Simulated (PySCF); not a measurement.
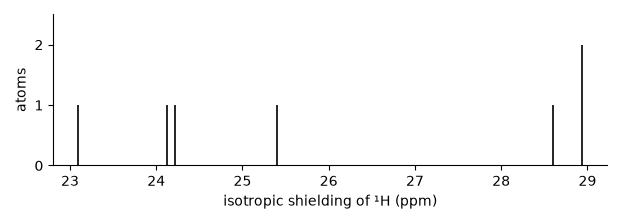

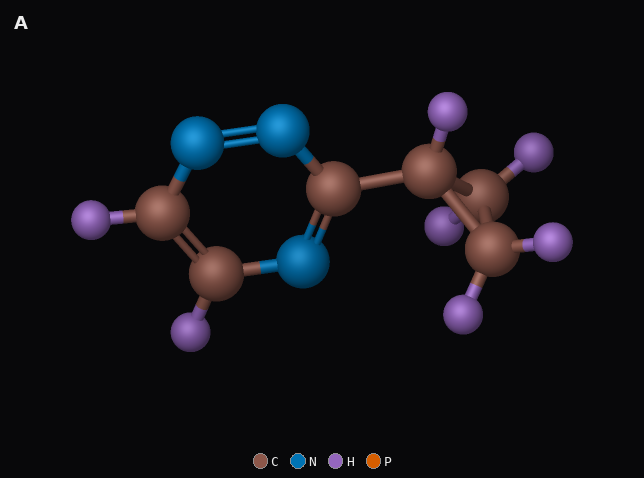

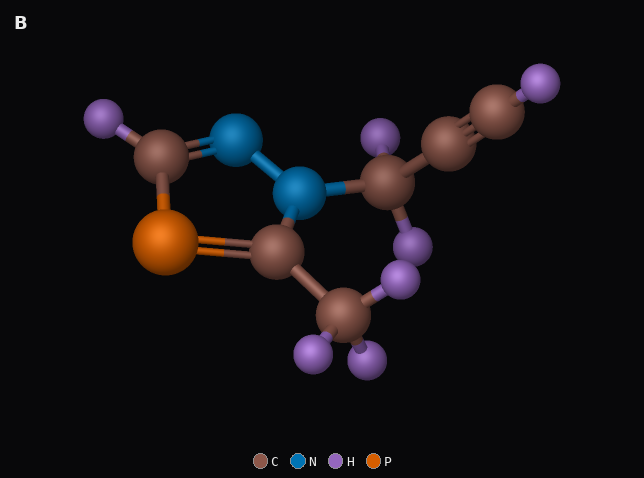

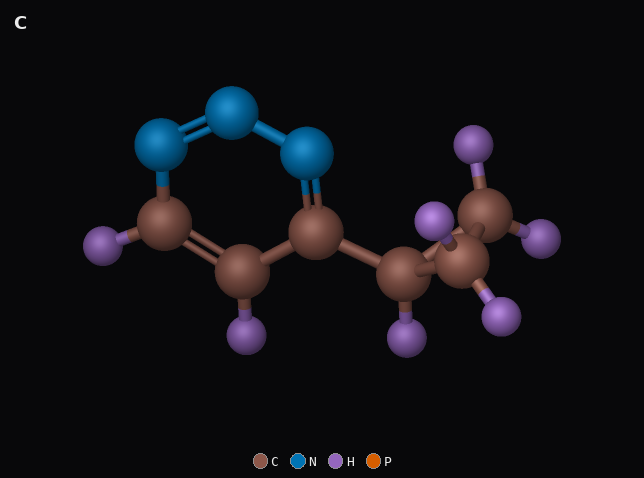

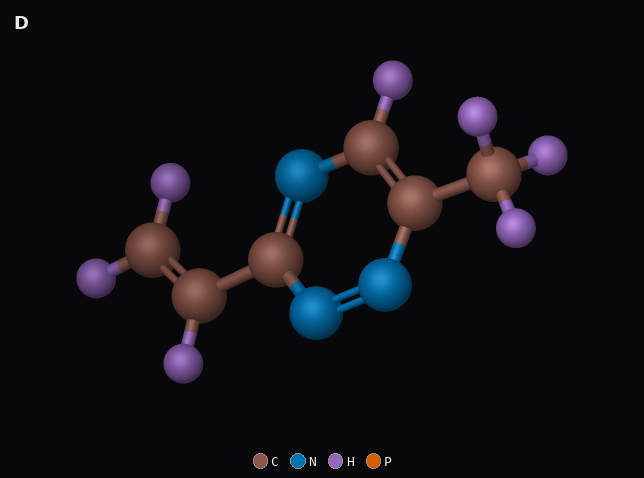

The sticks are computed shieldings of one of the molecules, for one fixed geometry (GFN2-xTB) with near-equal lines merged to their mean. Low shielding means a high chemical shift. Method: GIAO PBE0/pcSseg-1 NMR shielding, non-relativistic, gas phase (PySCF 2.14.0).

### Which molecule gives this pattern?

D, `C=Cc1ncc(C)nn1`. Its 7 H atoms give lines at 23.10, 24.12, 24.21, 25.40, 28.60, 28.94 (2 atoms) ppm.

The geometry is semi-empirical. Around P such bond lengths and angles can be off by a tenth of an ångström or more and by several degrees, and values that hang on the shape move with them.

Timing: 4 timed runs behind this (PBE0/pcSseg-1 NMR shielding; inputs of 16 atoms) took 75 s to 1.7 min of wall time each, on one thread (processor not recorded).
